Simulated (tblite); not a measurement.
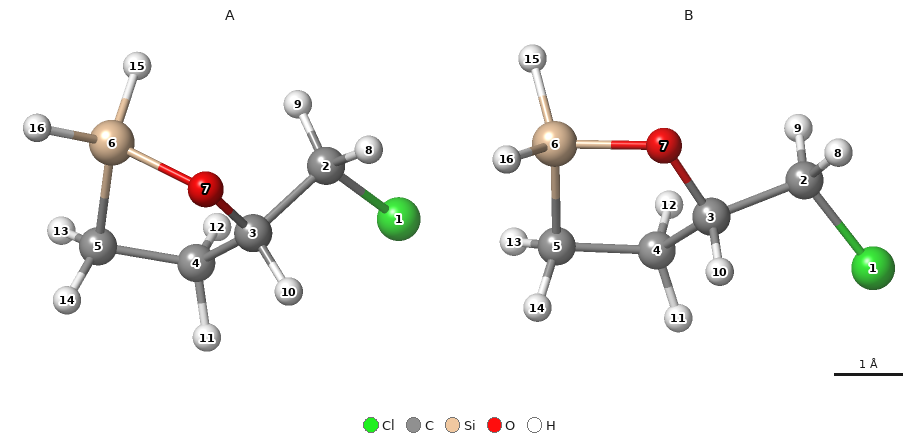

Two geometries of C$_{4}$H$_{9}$ClOSi, drawn at one scale. One is the start of a relaxation, the other its converged end. Style: ball-and-stick. Shown at a tilt.

Method: GFN2-xTB geometry optimisation, gas phase (tblite 0.8.0). 

Q: Which of the two is the end point?

A: Structure B is the relaxed one. The energy falls by 0.686 eV in 82 geometry steps. H15 moves most after the best rigid fit: 0.98 Å. By element the largest moves are H 0.98 Å, Cl 0.92 Å, O 0.78 Å, C 0.36 Å, Si 0.25 Å. Among the contacts that change: Si6–O7 1.739 → 1.638 Å, C3–C4 1.464 → 1.533 Å, C2–H8 1.145 → 1.090 Å, C4–C5 1.488 → 1.528 Å. Among the angles between lasting bonds that change: C3–O7–Si6 105.6° → 115.2°, H13–C5–H14 113.9° → 107.2°, C3–C4–C5 113.5° → 107.3°. Groups turn about C3–O7 by about 50°, Si6–O7 by about 40°, C3–C4 by about 35°. Cost: 0.63 s on 1 thread of Arm Neoverse V1, on a shared host.
